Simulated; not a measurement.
# BeAl3: what a guessed cell relaxes into

Where does this trial cell of BeAl3 go when cell and atoms are let free?

Program: an electronic-structure code. Level of theory: DFT PBE, scalar-relativistic, plane waves, PAW. These are calculated values, not measurements.

## 1. The structure to begin with

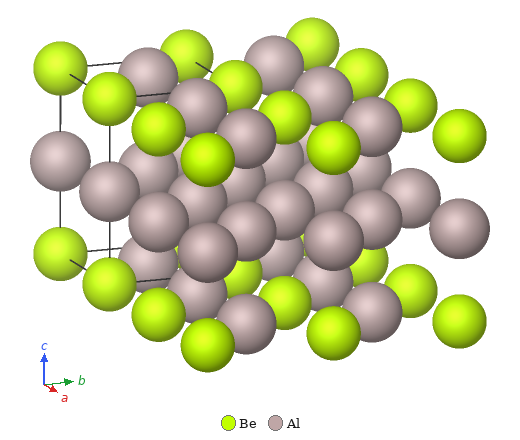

Start, viewed slightly off an axis; beryllium green, aluminium light grey. 3×2×1 cells are drawn. Atoms on the faces are drawn again on the opposite ones.

Coordinates:

```xyz
4
Lattice="3.1733 0.0000 0.0000 0.0000 3.1733 0.0000 0.0000 0.0000 4.4877" Properties=species:S:1:pos:R:3 pbc="T T T"
Be    0.0000    0.0000    0.0000
Al    1.5866    1.5866    0.0000
Al    0.0000    0.0000    2.2438
Al    1.5866    1.5866    2.2438
```

The cell is invented: ordered superstructure of sc (P4/mmm, No. 123). Its size is a rough estimate.

## 2. The guess as it stands, on a coarse mesh

Contents of input.yaml:

```yaml
crystal:
  lattice:
    - [3.17325768, 0.0, 0.0]
    - [0.0, 3.17325768, 0.0]
    - [0.0, 0.0, 4.48766405]
  atoms:
    - { symbol: Be, position: [0.0, 0.0, 0.0] }
    - { symbol: Al, position: [0.5, 0.5, 0.0] }
    - { symbol: Al, position: [0.0, 0.0, 0.5] }
    - { symbol: Al, position: [0.5, 0.5, 0.5] }
basis:
  ecutwfc: 420
kpoints:
  mp_grid: { grid: [6, 6, 4] }
hamiltonian:
  xc: pbe
scf:
  occupations: { method: gaussian, width: 0.1 }
  lower_state_search: "off"
output:
  forces: true
  stress: true
  eigenvalues: true
```

Command:

```console
dft run input.yaml --threads 1 --pin off --max-ram 2048MiB --backend cpu --events-out ev --progress --plain --runs-dir out
```

The program printed:

```text
[... 31 lines left out ...]
SCF 1 converged in 6 iterations: F = -1698.969433 eV  dr2 = 2.76e-8
SCF converged after 6 iterations
Free energy (F): -1698.969433 eV
Harris-Foulkes:  -1698.969433 eV  (|F-HF|=1.78e-8)
Internal energy: -1698.952030 eV  (E = F + TS)
E sigma→0 (E₀):  -1698.960731 eV
Entropy (-TS):   -0.017403 eV (-4.351 meV/atom)
Fermi energy:    10.318969 eV
--- Per-component energies (eV) ---
  E_band       = 59.969200
  E_kinetic    = 106.388141
  E_local      = 38.047121  (includes V_loc(G=0)·N_el)
  E_nonlocal   = 45.213354
  E_hartree    = 1.000310
  E_xc         = -145.530890
  E_vxc        = -115.869819  (∫ρ·V_xc dr)
  E_paw        = -1465.460870  (= ΣΔE_a)
  E_vpaw       = -15.810135  (= ΣTr[D̂ρ^β])
  E_aug_tail   = -0.000010  (compensation charges beyond the density's cutoff)
  E_ewald      = -278.609185
  E_smearing   = -0.017403  (= −TS)
  E_closure    = -0.000000  (closes the sum)
  Σ components = -1698.969433   (vs F -1698.969433, Δ=0.00e0)
--- Forces (eV/Å), atoms counted from 1 ---
  atom   1  Be     0.00000000     0.00000000     0.00000000
  atom   2  Al    -0.00000000    -0.00000000     0.00000000
  atom   3  Al    -0.00000000    -0.00000000     0.00000000
  atom   4  Al     0.00000000    -0.00000000     0.00000000
  max |Σ_I F_I| component: 6.90e-31 eV/Å
--- Stress (GPa, compression-positive) ---
       66.683329       0.000000       0.000000
        0.000000      66.683329       0.000000
        0.000000       0.000000      71.715730
  P = ⅓ Tr σ = 68.3608 GPa (683.608 kbar)
--- Band table (eV; the first three rows and the last of 30) ---
  k-point 0: bands = ["-2.3142", "4.1430", "5.1978", "9.9292", "9.9292", "11.7631", "13.5380", "15.4673", "15.4673", "15.4891"]
  k-point 1: bands = ["-1.9107", "1.7379", "8.3464", "10.3209", "10.3209", "12.1022", "13.4484", "13.4484", "13.7375", "15.1037"]
  k-point 2: bands = ["-1.1080", "0.1139", "11.3787", "11.3787", "11.6307", "11.6307", "11.9764", "12.6262", "13.1352", "14.0453"]
  k-point 29: bands = ["5.5537", "5.5537", "6.0078", "6.0078", "6.0203", "6.3315", "6.8123", "7.6957", "17.3527", "18.7976"]
```

Wall time 0.89 s (1 thread of Arm Neoverse V2, shared host); peak memory 0.27 GiB.

The probe gives pressure 68.4 GPa, largest force 0.00 eV/Å, gap on this mesh none (metal). A cheap, loose relaxation comes first.

## 3. A loose first relaxation

Edit input.yaml of step 2 so:

```diff
@@ -23 +23,6 @@
   eigenvalues: true
+relax:
+  adjacent_minimum: "off"
+  f_tol: 0.04
+  max_steps: 70
+  cell: { stress_tol: 0.4 }
```

Command:

```console
dft run input.yaml --threads 1 --pin off --max-ram 2048MiB --backend cpu --events-out ev --progress --plain --runs-dir out
```

The program printed:

```text
Warning: RAYON_NUM_THREADS=1 ignored (pool sized by the plan → 1); use --threads N
Engine: dft, aarch64-unknown-linux-gnu
Pseudopotentials: kind: paw
Pseudopotential: Be, paw, valence charge 2, recommended cutoff 420 eV (normal), Be.paw
Pseudopotential: Al, paw, valence charge 3, recommended cutoff 420 eV (normal), Al.paw
Functional definition: PBE
  parameter kappa = 0.804
  parameter beta = 0.06672455060314922
  exchange = pbe_x(kappa = kappa, mu = beta*pi^2/3)
  correlation = pbe_c(beta = beta)
Crystal: 4 atoms, lattice volume = 45.189 Å³
Basis set: ecut = 420 eV, 903 PW (Γ), exchange–correlation on 48×48×60 points (8 copies of the dense FFT grid, shifted against one another)
Bands: 10, of which v1, the nominal top of the filled ones, is band 6 counted from 1 (5 counted from 0)
Symmetry: 16 space group operations
Space group: P4/mmm (ITA 123), of the structure as read, at distance tolerance 3.6e-5 Å
k-points: 30 of 144
Non-local potential: Be, projectors of the file, l = 0: 2, l = 1: 2, l = 2: 1
Non-local potential: Al, projectors of the file, l = 0: 2, l = 1: 2, l = 2: 1
PAW form: soft (Blöchl's): semilocal exchange-correlation on the pseudo side does not see the compensation charge
PAW one-centre angular grid: Be, 110 points (default); XC on 64 Gauss nodes
PAW one-centre angular grid: Al, 110 points (default); XC on 64 Gauss nodes
Initial density: superposition of atomic densities (neutral atoms: chi_scale 0, normalization atom), corrected by the library's trained network
Initial wavefunctions: pseudopotential atomic-orbital guess
Functional: x = pbe(κ = 0.804, μ = 0.2195149727645171), c = pbe(β = 0.06672455060314922)
SCF iter   1: F=—  HF=-1698.970213 eV  |F-HF|=—  |Δ(HF+E_count)|=         —  Δρ=2.93e-3  dr2=3.69e-3  ethr=1.77e-3  ⟨swp⟩=6.5  Hψ=2488  notcnv=0
preconditioner: auto → none  [metal: Δε(μ)=0.020 eV  Ē_g=8.146 eV  σ=0.100 eV  W_gap=0.11  n_scr=6 (ndim 8)  ℏωp=18.3 eV  f_vac=0.000  D(μ)=3.50/eV (n_scr^D=36)  sad-step TF]
SCF iter   2: F=—  HF=-1698.969748 eV  |F-HF|=—  |Δ(HF+E_count)|=   4.65e-4  Δρ=1.72e-3  dr2=1.25e-3  ethr=3.36e-5  ⟨swp⟩=1.0  Hψ=543  notcnv=0
SCF iter   3: F=—  HF=-1698.969548 eV  |F-HF|=—  |Δ(HF+E_count)|=   2.00e-4  Δρ=2.60e-4  dr2=5.90e-5  ethr=1.14e-5  ⟨swp⟩=2.0  Hψ=428  notcnv=0
SCF iter   4: F=—  HF=-1698.969434 eV  |F-HF|=—  |Δ(HF+E_count)|=   1.14e-4  Δρ=7.62e-5  dr2=5.07e-6  ethr=5.36e-7  ⟨swp⟩=2.4  Hψ=454  notcnv=0
SCF iter   5: F=—  HF=-1698.969434 eV  |F-HF|=—  |Δ(HF+E_count)|=   4.98e-7  Δρ=4.54e-5  dr2=3.49e-6  ethr=4.61e-8  ⟨swp⟩=2.0  Hψ=409  notcnv=0
SCF iter   6: F=-1698.969433 eV  HF=-1698.969433 eV  |F-HF|=1.78e-8  |Δ(HF+E_count)|=   8.65e-7  Δρ=6.50e-6  dr2=2.76e-8  ethr=9.09e-10  ⟨swp⟩=4.7  Hψ=1583  notcnv=0
SCF 1 converged in 6 iterations: F = -1698.969433 eV  dr2 = 2.76e-8
relax step   1: F+E_penalty+E_count = -1698.96943294 eV  Δ(F+E_penalty+E_count) = +0.000e0 eV  max|allowed force component| = 1.072e-30 eV/Å  Δτ_max = 0.0000 Å  P = +68.361 GPa  Ω = 45.189 Å³  (6 SCF iters, dr2 threshold 1.00e-7 eV, accepted)
Crystal: 4 atoms, lattice volume = 51.777 Å³
Basis set: ecut = 420 eV, 1023 PW (Γ), exchange–correlation on 48×48×60 points (8 copies of the dense FFT grid, shifted against one another)
Initial density: handed on by an earlier stage of this run
Initial wavefunctions: those handed on with the density
iter 1 solved again at ethr=3.56e-4 eV; its pass at ethr=3.10e-3 eV (dr2=3.92e-2 eV) is discarded
SCF iter   1: F=—  HF=-1701.105643 eV  |F-HF|=—  |Δ(HF+E_count)|=         —  Δρ=6.89e-3  dr2=4.13e-2  ethr=3.56e-4  ⟨swp⟩=1.0  Hψ=2497  notcnv=0
preconditioner: auto → none  [metal: Δε(μ)=0.029 eV  Ē_g=7.524 eV  σ=0.100 eV  W_gap=0.16  n_scr=6 (ndim 8)  ℏωp=17.1 eV  f_vac=0.000  D(μ)=2.70/eV (n_scr^D=28)]
SCF iter   2: F=—  HF=-1701.086032 eV  |F-HF|=—  |Δ(HF+E_count)|=   1.96e-2  Δρ=2.91e-3  dr2=6.96e-3  ethr=3.56e-4  ⟨swp⟩=2.6  Hψ=531  notcnv=0
SCF iter   3: F=—  HF=-1701.083027 eV  |F-HF|=—  |Δ(HF+E_count)|=   3.01e-3  Δρ=1.65e-3  dr2=4.20e-3  ethr=6.32e-5  ⟨swp⟩=2.0  Hψ=419  notcnv=0
SCF iter   4: F=—  HF=-1701.081652 eV  |F-HF|=—  |Δ(HF+E_count)|=   1.37e-3  Δρ=5.70e-4  dr2=5.10e-4  ethr=3.82e-5  ⟨swp⟩=2.1  Hψ=413  notcnv=0
SCF iter   5: F=—  HF=-1701.081495 eV  |F-HF|=—  |Δ(HF+E_count)|=   1.57e-4  Δρ=1.13e-4  dr2=7.22e-6  ethr=4.63e-6  ⟨swp⟩=2.0  Hψ=418  notcnv=0
SCF iter   6: F=—  HF=-1701.081675 eV  |F-HF|=—  |Δ(HF+E_count)|=   1.79e-4  Δρ=1.74e-5  dr2=1.56e-7  ethr=3.64e-9  ⟨swp⟩=3.6  Hψ=1543  notcnv=0
SCF iter   7: F=-1701.081675 eV  HF=-1701.081675 eV  |F-HF|=5.51e-9  |Δ(HF+E_count)|=   5.86e-9  Δρ=3.41e-6  dr2=9.35e-9  ethr=1.42e-9  ⟨swp⟩=2.0  Hψ=946  notcnv=0
SCF 2 converged in 7 iterations: F = -1701.081675 eV  dr2 = 9.35e-9
relax step   2: F+E_penalty+E_count = -1701.08167457 eV  Δ(F+E_penalty+E_count) = -2.112e0 eV  max|allowed force component| = 1.109e-30 eV/Å  Δτ_max = 0.0000 Å  P = +37.116 GPa  Ω = 51.777 Å³  energy of the carried Pulay correction = -2.905e-3 eV  (7 SCF iters, dr2 threshold 4.00e-7 eV, accepted)
Crystal: 4 atoms, lattice volume = 59.050 Å³
Basis set: ecut = 420 eV, 1149 PW (Γ), exchange–correlation on 48×48×60 points (8 copies of the dense FFT grid, shifted against one another)
iter 1 solved again at ethr=2.08e-4 eV; its pass at ethr=3.10e-3 eV (dr2=2.29e-2 eV) is discarded
SCF iter   1: F=—  HF=-1702.277487 eV  |F-HF|=—  |Δ(HF+E_count)|=         —  Δρ=4.96e-3  dr2=2.42e-2  ethr=2.08e-4  ⟨swp⟩=1.0  Hψ=2488  notcnv=0
preconditioner: auto → none  [metal: Δε(μ)=0.043 eV  Ē_g=6.931 eV  σ=0.100 eV  W_gap=0.23  n_scr=6 (ndim 8)  ℏωp=16.0 eV  f_vac=0.000  D(μ)=2.60/eV (n_scr^D=20)]
SCF iter   2: F=—  HF=-1702.264676 eV  |F-HF|=—  |Δ(HF+E_count)|=   1.28e-2  Δρ=2.00e-3  dr2=3.31e-3  ethr=2.08e-4  ⟨swp⟩=2.5  Hψ=435  notcnv=0
SCF iter   3: F=—  HF=-1702.262777 eV  |F-HF|=—  |Δ(HF+E_count)|=   1.90e-3  Δρ=1.08e-3  dr2=2.23e-3  ethr=3.01e-5  ⟨swp⟩=2.0  Hψ=415  notcnv=0
SCF iter   4: F=—  HF=-1702.262100 eV  |F-HF|=—  |Δ(HF+E_count)|=   6.77e-4  Δρ=4.50e-4  dr2=4.53e-4  ethr=2.02e-5  ⟨swp⟩=2.0  Hψ=405  notcnv=0
SCF iter   5: F=—  HF=-1702.261976 eV  |F-HF|=—  |Δ(HF+E_count)|=   1.24e-4  Δρ=9.02e-5  dr2=6.52e-6  ethr=4.12e-6  ⟨swp⟩=1.9  Hψ=398  notcnv=0
SCF iter   6: F=—  HF=-1702.262382 eV  |F-HF|=—  |Δ(HF+E_count)|=   4.06e-4  Δρ=1.83e-5  dr2=2.08e-7  ethr=3.64e-9  ⟨swp⟩=3.1  Hψ=1436  notcnv=0
SCF iter   7: F=-1702.262382 eV  HF=-1702.262382 eV  |F-HF|=1.52e-8  |Δ(HF+E_count)|=   1.18e-8  Δρ=6.55e-6  dr2=3.28e-8  ethr=1.89e-9  ⟨swp⟩=1.8  Hψ=963  notcnv=0
SCF 3 converged in 7 iterations: F = -1702.262382 eV  dr2 = 3.28e-8
relax step   3: F+E_penalty+E_count = -1702.26238185 eV  Δ(F+E_penalty+E_count) = -1.181e0 eV  max|allowed force component| = 5.239e-31 eV/Å  Δτ_max = 0.0000 Å  P = +16.780 GPa  Ω = 59.050 Å³  energy of the carried Pulay correction = -5.689e-3 eV  (7 SCF iters, dr2 threshold 4.00e-7 eV, accepted)
[... 12 lines left out ...]
relax step   4: F+E_penalty+E_count = -1702.72763967 eV  Δ(F+E_penalty+E_count) = -4.653e-1 eV  max|allowed force component| = 6.718e-31 eV/Å  Δτ_max = 0.0000 Å  P = +5.218 GPa  Ω = 66.038 Å³  energy of the carried Pulay correction = -8.031e-3 eV  (6 SCF iters, dr2 threshold 4.00e-7 eV, accepted)
[... 11 lines left out ...]
relax step   5: F+E_penalty+E_count = -1702.80605718 eV  Δ(F+E_penalty+E_count) = -7.842e-2 eV  max|allowed force component| = 1.972e-30 eV/Å  Δτ_max = 0.0000 Å  P = +0.761 GPa  Ω = 70.088 Å³  energy of the carried Pulay correction = -9.276e-3 eV  (6 SCF iters, dr2 threshold 4.00e-7 eV, accepted)
[... 10 lines left out ...]
relax step   6: F+E_penalty+E_count = -1702.80988196 eV  Δ(F+E_penalty+E_count) = -3.825e-3 eV  max|allowed force component| = 1.911e-31 eV/Å  Δτ_max = 0.0000 Å  P = -0.157 GPa  Ω = 70.951 Å³  energy of the carried Pulay correction = -9.523e-3 eV  (5 SCF iters, dr2 threshold 4.00e-7 eV, accepted)
[... 11 lines left out ...]
relax step   7: F+E_penalty+E_count = -1702.88220661 eV  Δ(F+E_penalty+E_count) = -7.232e-2 eV  max|allowed force component| = 1.109e-31 eV/Å  Δτ_max = 0.0000 Å  P = +0.607 GPa  Ω = 70.951 Å³  stress off target by 8.11e-1 GPa  SCF on the basis re-selected at this cell (its energy is not comparable with the rows above)  (6 SCF iters)
[... 10 lines left out ...]
relax step   8: F+E_penalty+E_count = -1702.88345223 eV  Δ(F+E_penalty+E_count) = -1.246e-3 eV  max|allowed force component| = 7.642e-31 eV/Å  Δτ_max = 0.0000 Å  P = -0.006 GPa  Ω = 71.654 Å³  energy of the carried Pulay correction = -1.894e-4 eV  (5 SCF iters, dr2 threshold 4.00e-7 eV, accepted)
iter 1 solved again at ethr=4.55e-6 eV; its pass at ethr=3.10e-3 eV (dr2=5.00e-4 eV) is discarded
SCF iter   1: F=—  HF=-1702.883608 eV  |F-HF|=—  |Δ(HF+E_count)|=         —  Δρ=9.77e-6  dr2=3.89e-8  ethr=4.55e-6  ⟨swp⟩=2.0  Hψ=3056  notcnv=0
eigensolver tolerance schedule: the retry pair's looser diagonalisation over-reported the residual by 12856.74 of it (diagonalisation noise at an unbounded share of the residual, at the tolerance the schedule requests for it); recorded, not acted on — ethr = c·dr2/N_el stays at c = 1.0e-1
preconditioner: auto → none  [metal: Δε(μ)=0.076 eV  Ē_g=6.160 eV  σ=0.100 eV  W_gap=0.40  n_scr=6 (ndim 8)  ℏωp=14.5 eV  f_vac=0.000  D(μ)=1.68/eV (n_scr^D=6)]
SCF iter   2: F=—  HF=-1702.883637 eV  |F-HF|=—  |Δ(HF+E_count)|=   2.94e-5  Δρ=5.02e-6  dr2=9.44e-9  ethr=3.53e-10  ⟨swp⟩=2.9  Hψ=575  notcnv=0
SCF iter   3: F=-1702.883637 eV  HF=-1702.883637 eV  |F-HF|=7.53e-9  |Δ(HF+E_count)|=   1.26e-8  Δρ=2.88e-6  dr2=2.14e-9  ethr=2.33e-11  ⟨swp⟩=5.0  Hψ=1358  notcnv=0
SCF 9 converged in 3 iterations: F = -1702.883637 eV  dr2 = 2.14e-9
relax step   9: F+E_penalty+E_count = -1702.88363699 eV  Δ(F+E_penalty+E_count) = -1.848e-4 eV  max|allowed force component| = 8.628e-31 eV/Å  Δτ_max = 0.0000 Å  P = -0.006 GPa  Ω = 71.654 Å³  stress off target by 1.76e-2 GPa  SCF on the basis re-selected at this cell (its energy is not comparable with the rows above)  (3 SCF iters)
basis re-selected at this cell: Δ(F+E_penalty+E_count) = -1.848e-4 eV, ΔP = +0.000 GPa vs the last step (what re-selecting the basis moved, of the pressure what is left beyond the Pulay correction that the steps carried, after the strain that the cell walked since its last selection, with what the two solves' SCF thresholds leave and, on support functions, any second-order correction that the steps lacked; it is no measure of the basis error at this ecutwfc). This SCF's stress stands 1.76e-2 GPa from its target on what of the cell is left free (relax.cell.stress_tol is 4.00e-1 GPa) and its largest allowed force component is 8.63e-31 eV/Å (relax.f_tol is 4.00e-2 eV/Å): within both
SCF converged after 3 iterations
Free energy (F): -1702.883637 eV
Harris-Foulkes:  -1702.883637 eV  (|F-HF|=7.53e-9)
Internal energy: -1702.875226 eV  (E = F + TS)
E sigma→0 (E₀):  -1702.879431 eV
Entropy (-TS):   -0.008411 eV (-2.103 meV/atom)
Fermi energy:    5.582867 eV
--- Per-component energies (eV) ---
  E_band       = 19.617399
  E_kinetic    = 79.716962
  E_local      = 12.682005  (includes V_loc(G=0)·N_el)
  E_nonlocal   = 37.895585
  E_hartree    = 1.831987
  E_xc         = -134.471619
  E_vxc        = -101.679112  (∫ρ·V_xc dr)
  E_paw        = -1461.796199  (= ΣΔE_a)
  E_vpaw       = -12.661952  (= ΣTr[D̂ρ^β])
  E_aug_tail   = -0.000007  (compensation charges beyond the density's cutoff)
  E_ewald      = -238.733938
  E_smearing   = -0.008411  (= −TS)
  E_closure    = 0.000000  (closes the sum)
  Σ components = -1702.883637   (vs F -1702.883637, Δ=0.00e0)
--- Forces (eV/Å), atoms counted from 1 ---
  atom   1  Be     0.00000000    -0.00000000     0.00000000
  atom   2  Al     0.00000000    -0.00000000     0.00000000
  atom   3  Al     0.00000000     0.00000000     0.00000000
  atom   4  Al     0.00000000     0.00000000     0.00000000
  max |Σ_I F_I| component: 1.28e-30 eV/Å
--- Stress (GPa, compression-positive) ---
       -0.017604       0.000000       0.000000
        0.000000      -0.017604       0.000000
        0.000000       0.000000       0.017440
  P = ⅓ Tr σ = -0.0059 GPa (-0.059 kbar)
--- Band table (eV; the first three rows and the last of 30) ---
  k-point 0: bands = ["-4.0886", "0.5565", "1.3337", "5.4483", "5.4483", "6.8614", "8.2131", "8.6671", "8.6671", "9.1795"]
  k-point 1: bands = ["-3.8169", "-1.1447", "3.6242", "5.7206", "5.7206", "7.0665", "7.7716", "7.7716", "8.4397", "8.7025"]
  k-point 2: bands = ["-3.3167", "-2.2327", "6.4049", "6.4049", "6.5464", "6.6672", "6.6672", "7.0066", "7.4430", "8.1896"]
  k-point 29: bands = ["1.6443", "1.9413", "2.1645", "2.2926", "2.2926", "2.9240", "2.9240", "3.3814", "10.4097", "11.0177"]
--- Relaxed structure (7 steps of the walk, 7 accepted, 2 SCFs on fresh bases) ---
  F+E_penalty+E_count = -1702.88363699 eV   max|allowed force component| = 8.628e-31 eV/Å   (the final SCF, on the basis selected at the relaxed cell)
  cell:  # Å, volume = 71.6544 Å³
    - [3.650323435528058, 8.579042592113832e-35, 0.0]
    - [8.579042592113832e-35, 3.650323435528058, 0.0]
    - [0.0, 0.0, 5.377496306825656]
  atoms:
    - { symbol: Be, position: [-1.203181725686642e-34, 1.5943639616241708e-35, 0.0] }
    - { symbol: Al, position: [0.49999999999999994, 0.49999999999999994, 0.0] }
    - { symbol: Al, position: [9.068315469460898e-35, -1.5350939258760604e-35, 0.49999999999999994] }
    - { symbol: Al, position: [0.49999999999999994, 0.49999999999999994, 0.49999999999999994] }
```

It took 9.4 s on 1 thread of Arm Neoverse V2, shared host; peak memory 0.32 GiB.

Step by step:

| step | E - E(step 1) (eV/cell) | largest force component (eV/Å) | pressure (GPa) | volume (Å³) |
| --- | --- | --- | --- | --- |
| 1 | 0.0000 | 0.0000 | 68.36 | 45.19 |
| 2 | -2.1122 | 0.0000 | 37.12 | 51.78 |
| 3 | -3.2929 | 0.0000 | 16.78 | 59.05 |
| 4 | -3.7582 | 0.0000 | 5.22 | 66.04 |
| 5 | -3.8366 | 0.0000 | 0.76 | 70.09 |
| 6 | -3.8404 | 0.0000 | -0.16 | 70.95 |
| 7 | -3.9128 | 0.0000 | 0.61 | 70.95 |
| 8 | -3.9140 | 0.0000 | -0.01 | 71.65 |
| 9 | -3.9142 | 0.0000 | -0.01 | 71.65 |

Step 1 is the start. Steps 7, 9 each repeat the geometry before them on a plane-wave basis chosen anew, so the energy can jump there without any move.

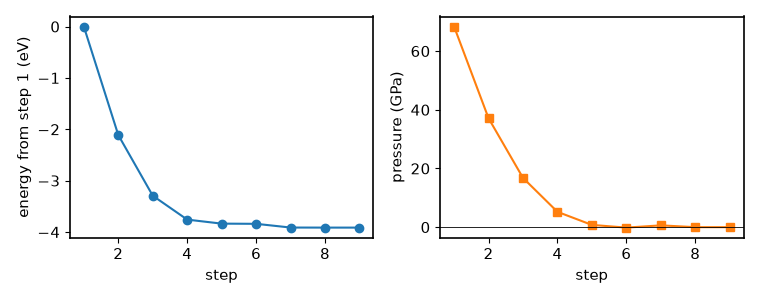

Energy and pressure along the relaxation.

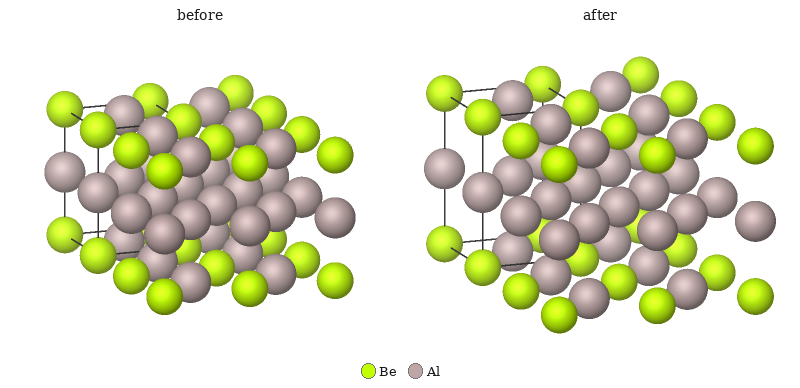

Before and after, at one scale.

|  | before | after | change |
| --- | --- | --- | --- |
| a (Å) | 3.173 | 3.650 | +15.0 % |
| b (Å) | 3.173 | 3.650 | +15.0 % |
| c (Å) | 4.488 | 5.377 | +19.8 % |
| volume (Å³/atom) | 11.30 | 17.91 | +58.6 % |
| shortest distance (Å) | 2.244 | 2.581 | +15.0 % |
| space group (0.01 Å) | P4/mmm | P4/mmm | same |

Forces and stress were held to the start's 16 operations: a distortion of lower symmetry was not tested.

(Part 1 of 2 ends here.)
